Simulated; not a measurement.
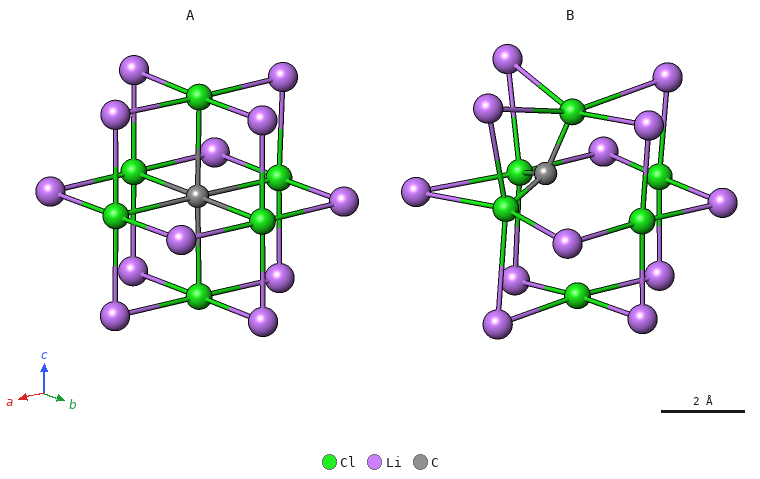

Two geometries of a defect cell of composition Cl32Li31C (cell charge +2), drawn at one scale. One is the start of a relaxation, the other its converged end. Style: ball-and-stick. Shown: the atoms within 4.2 Å of the atom that moves most (axes of the cell of the calculation (origin shifted)), from a free direction.

Computed with an electronic-structure code, DFT, PBEsol, PAW, plane waves. Settings: plane-wave cutoff 420 eV; k-point mesh 1 × 1 × 1; mesh shifted by (0.25, 0.25, 0.25); collinear spin; atoms relaxed in a fixed cell; force threshold 0.03 eV/Å; at most 80 steps.

> Which of the two is the end point?

Structure B is the relaxed one. The energy falls by 2.857 eV per cell of the calculation in 12 accepted moves (13 points after the start). Largest force component: 0.96 eV/Å at the start, 0.0058 eV/Å at the end. The line search rejected the trial step at point 3 of the run. The largest move is that of the C atom, 0.95 Å along [1 −1 1]. Largest moves by element: C 0.95 Å, Cl 0.42 Å, Li 0.35 Å. The lattice vectors keep their values. Near-neighbour distances that change, for instance: C–Cl 2.513 → 1.716 Å, C–Cl 2.506 → 3.164 Å, C–Cl 2.534 → 3.165 Å, Cl–Li 2.497 → 2.863 Å. Bond angles that change, for instance: Li–Cl–Li 179.4° → 159.2°, Li–Cl–Li 178.0° → 159.1°, Li–Cl–Li 90.8° → 84.7°.

Limits of the set-up: the cell is charged, on a uniform background, and energies carry no finite-size correction.

The PBEsol relaxation behind this (64 atoms in its input) took 12 s (wall time) on one NVIDIA GB200 GPU, with 8 threads of Arm Neoverse V2. Command: `dft run in.yaml --threads 8 --pin off --max-ram 118750MiB --runs-dir r --events-out ev --progress --plain --backend cuda --devices 0, --max-vram 170GiB`. The host was shared, and the program was a development build.
